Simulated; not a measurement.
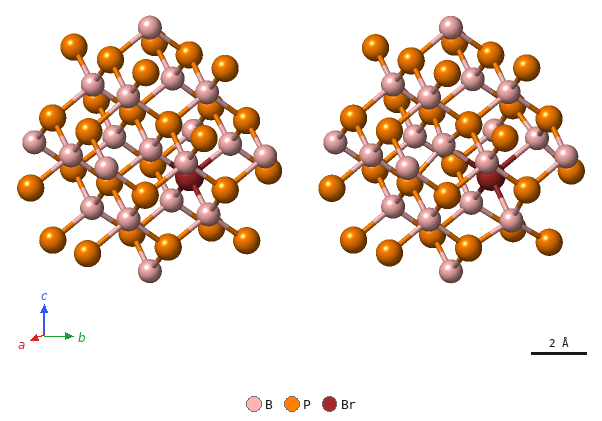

Two geometries of a defect cell of composition B$_{32}$P$_{31}$Br, drawn at one scale. One is the start of a relaxation, the other its converged end. A ball-and-stick model of the atoms within 5.0 Å of the atom that moves most (axes of the cell of the calculation (origin shifted)), seen slightly off an axis.

Theory: DFT, PBEsol, PAW, plane waves. Set-up: plane-wave cutoff 420 eV; k-point mesh 1 × 1 × 1; mesh shifted by (0.25, 0.25, 0.25); no spin polarisation; atoms relaxed in a fixed cell; force threshold 0.03 eV/Å; at most 80 steps.

Which of the two is the end point?

The right one is the relaxed one. The atoms of the start lie slightly off their symmetric places, so part of the fall in energy undoes that. The energy falls by 2.669 eV per cell of the calculation in 4 geometry steps. Largest force component: 3.2 eV/Å at the start, 0.024 eV/Å at the end. The largest move is that of a B atom, 0.36 Å along [2 −3 2]. By element the largest moves are B 0.36 Å, P 0.09 Å, Br 0.06 Å. The cell doesn't change. Some distances before and after: B–Br 1.933 → 2.272 Å, B–Br 1.962 → 2.269 Å, B–Br 2.003 → 2.265 Å, B–Br 1.922 → 2.162 Å. Bond angles that change, for instance: P–B–Br 110.7° → 98.5°, P–B–Br 108.9° → 98.7°, B–P–B 110.5° → 100.5°.

Cost: the PBEsol relaxation behind this (64 atoms in its input) took 26 s of wall time on 7 threads of Arm Neoverse V2. Command: `dft run in.yaml --threads 7 --pin off --max-ram 13300MiB --runs-dir r --events-out ev --progress --plain`. The host was shared, so the time is rough. The program was a development build.
